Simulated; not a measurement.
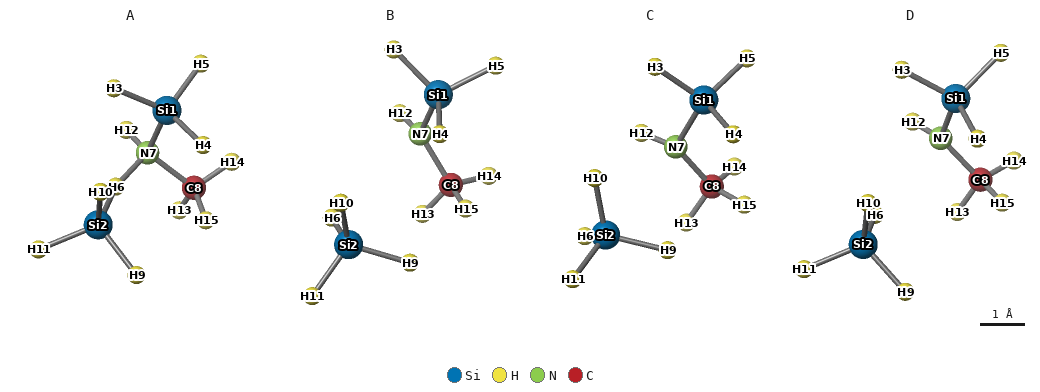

4 geometries from one relaxation of CH₁₁NSi₂ (started from a transition state, displaced along its imaginary mode), in shuffled order. A ball-and-stick model, seen from a free direction.

The calculation used RKS PBE0-D4/def2-TZVP. Settings: force threshold 0.005 eV/Å; at most 200 steps.

Put them in the order of the run, from the start to the converged end.

Answer. A, D, B, C. They are steps 0, 10, 30, 49, at +36.3 kcal/mol, +2.20 kcal/mol, +1.73 kcal/mol relative to the last. The atom that moves furthest after the best rigid fit is H6 (1.65 Å). By element the largest moves are H 1.65 Å, Si 0.53 Å, N 0.42 Å, C 0.19 Å. Some distances before and after: H6–N7 1.370 → 2.978 Å, Si1–Si2 3.264 → 3.918 Å, Si2–H6 1.879 → 1.485 Å, Si1–N7 1.791 → 1.723 Å. Bond angles that change, for instance: H5–Si1–N7 103.0° → 114.6°, H9–Si2–H10 100.4° → 111.1°, Si1–N7–C8 115.4° → 122.0°. Among other motions, groups turn about Si1–N7 by about 20°. Over 47 accepted moves (49 points after the start) the energy falls by 36.3 kcal/mol. Largest force component: 1.5 eV/Å at the start, 0.0031 eV/Å at the end. The line search rejected the trial steps at points 7, 22 of the run, counted from 0. The run took 95 s on 8 threads of Arm Neoverse V1 (shared host).
